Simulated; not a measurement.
Consider C2H2FGa (SMILES C#[C][GaH][F]).

Input

```
crystal:
  periodic: [false, false, false]
  atoms:
    - {symbol: C, position_ang: [-0.468041, -0.586813, 0.806629]}
    - {symbol: C, position_ang: [-0.859547, -0.588259, 1.957944]}
    - {symbol: F, position_ang: [-0.578507, 0.550607, -2.058198]}
    - {symbol: Ga, position_ang: [0.176180, -0.620822, -0.985843]}
    - {symbol: H, position_ang: [1.267733, -1.537430, -1.615234]}
    - {symbol: H, position_ang: [-1.208939, -0.583202, 2.967553]}
basis:
  gaussian: {orbitals: def2-TZVPD}
hamiltonian: {xc: {name: PBE0}}
output: {forces: true, orbitals: {seedname: orbitals}}
```

Command:

```sh
dft run input.yaml --threads 1 --pin off --max-ram 2610MiB --events-out events.jsonl --progress --plain --runs-dir runs
```

Geometry: B3LYP/6-31G*.

Level of theory: isolated molecule in a Gaussian basis; Kohn-Sham density functional theory, functional PBE0.

> What can the converged electron density and electron localisation function tell about the bonding?

C–C (1.22 Å): ρ is about 2.8 e/Å³ halfway; the ELF peaks at about 0.85 between the atoms: a multiple bond.
Ga–F (1.76 Å): ρ is about 0.88 e/Å³ halfway; the ELF peaks at about 0.80 in the valence shell of F, 0.5 Å from its nucleus, and is about 0.20 at the midpoint.
C–Ga (1.91 Å): ρ at the midpoint is about 0.83 e/Å³; the ELF peaks at about 0.95 in the valence shell of C, 0.7 Å from its nucleus, and is about 0.45 at the midpoint.
C–H (1.07 Å): ρ at the midpoint is about 2.1 e/Å³; the ELF climbs to about 1 towards the hydrogen, as it does in any bond to H; a covalent bond by its length.

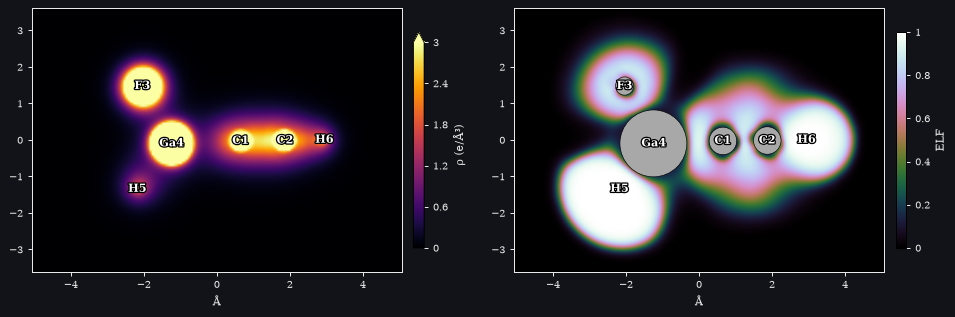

Computed electron density and electron localisation function on the molecular plane, in this order. Grey discs cover the atomic cores in the ELF map. 

The run behind this (6 atoms in its input) took 13 s on one thread of Intel Xeon at 2.5 GHz (Skylake/Cascade Lake). The host was shared, and the program was a development build.
